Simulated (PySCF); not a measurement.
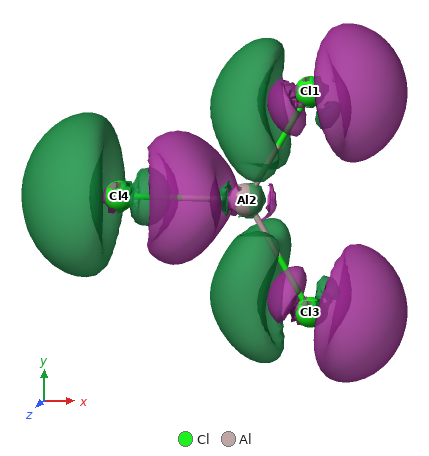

Figure. AlCl$_{3}$, SMILES `Cl[Al](Cl)Cl`. Change of the electron density in a uniform field of 0.21 V/Å, surfaces at ±0.0015 e/Å³ (green: gain, purple: loss).

PySCF calculation, ωB97X/def2-TZVP, gas phase; geometry: GFN2-xTB. No frequency check shows the geometry to be a minimum. A basis without diffuse functions makes polarisabilities too small. GFN2-xTB bond lengths at metals and heavier atoms can be off by up to 0.1 Å and shapes distorted, which carries into these values.

Geometry (Å), atoms numbered from 1:

```
Cl1      1.0151    1.7579    0.0000
Al2     -0.0002    0.0000    0.0000
Cl3      1.0149   -1.7580    0.0000
Cl4     -2.0298    0.0001    0.0000
```

Along which Cartesian direction does the field point?

Answer. Along +x: electrons gather on the −x side, against the field.

What dipole is induced, and what polarisability does it imply?

Answer. The induced dipole is 0.60 D (along the field); α along this axis, from the fields in both directions, is 59 bohr³ (8.8 Å³).

Which atoms gain and lose the most charge?

Answer. Electrons gather most on Cl4 (Hirshfeld charge changes by −0.019 e) and leave Cl1 and Cl3 alike most (+0.010 e); 0.052 electrons are displaced in all.

Run time: the PySCF run behind this (4 atoms in its input) took 35 s on one thread of Intel Xeon Platinum 8259CL (Skylake/Cascade Lake). The host was shared with other jobs, which can slow a run.
